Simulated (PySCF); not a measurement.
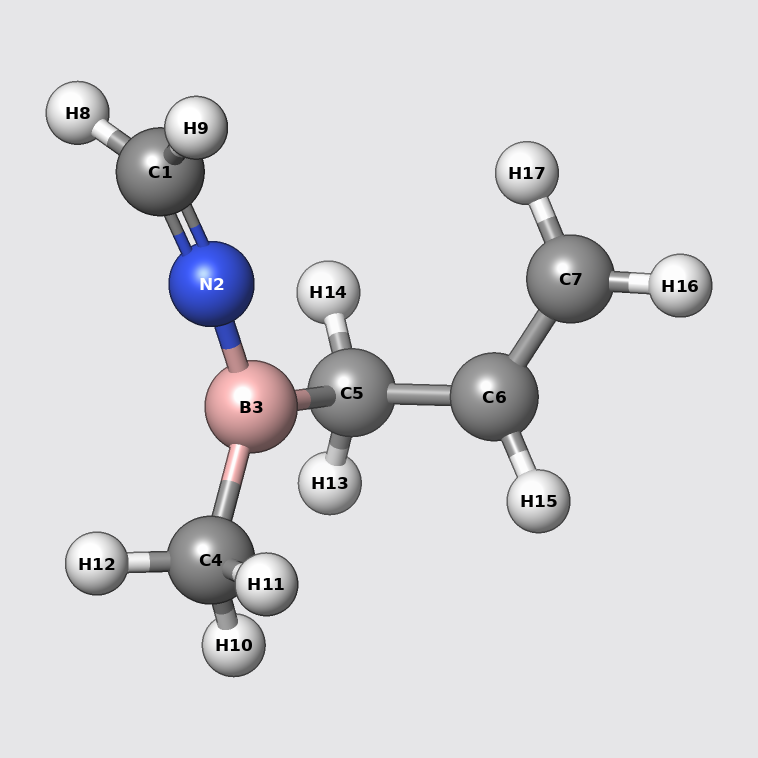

Charge +1, doublet. The geometry was computed by an optimisation with GFN2-xTB. No frequency run is at hand to confirm it as a minimum. Properties computed with UKS B3LYP, pcH-1 on B C H N, non-relativistic (PySCF 2.14.0).

Give the isotropic hyperfine couplings (Fermi-contact term alone) of C1, N2, B3, C4, C5, C6, C7, H8, H9, H10, H11, H12, H13, H14, H15, H16, H17.

```tsv
atom	isotope	a_iso (MHz)
C1	13C	−13.4
N2	14N	5.8
B3	11B	−3.8
C4	13C	13.4
C5	13C	16.7
C6	13C	−7.6
C7	13C	31.4
H8	1H	60.5
H9	1H	63.3
H10	1H	−3.8
H11	1H	−7.1
H12	1H	25.2
H13	1H	2.6
H14	1H	1.8
H15	1H	1.8
H16	1H	−23.0
H17	1H	−23.8
```

The geometry is semi-empirical. Around B such bond lengths and angles can be off by a tenth of an ångström or more and by several degrees, and values that hang on the shape move with them.

Run time: the PySCF run behind this (17 atoms in its input) needed 70 s on one thread of Arm Neoverse V2, with a peak memory of 0.97 GiB. The host was shared with other jobs, which can slow a run.
